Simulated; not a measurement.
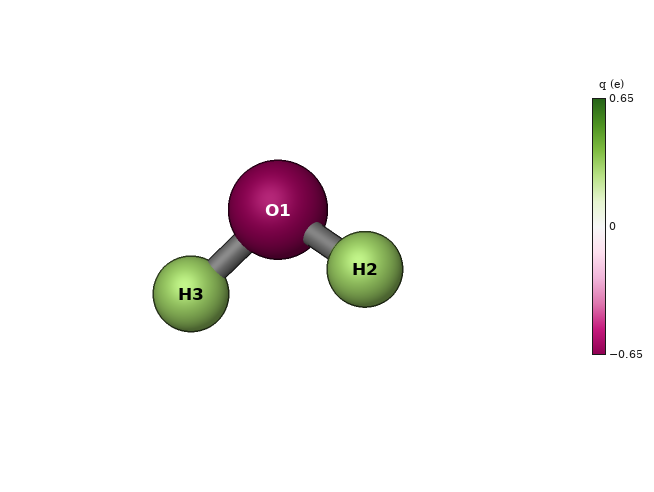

Atoms are coloured by their Mulliken charges. The computed structure is the end point of a PBE0-D4/def2-TZVP optimisation. Level of theory: RKS PBE0-D4/def2-TZVP.

Give the Mulliken charges atom by atom.

```json
{"atom": "O1", "value (e)": "−0.65"}
{"atom": "H2", "value (e)": "0.32"}
{"atom": "H3", "value (e)": "0.32"}
```

Mulliken values depend strongly on the basis set and can even reverse the polarity of a bond.

Cost: the PBE0-D4/def2-TZVP vibrational analysis behind this (3 atoms in its input) took 4.7 s of wall time on 4 threads of AMD EPYC. The host was shared with other jobs. The program was a development build.
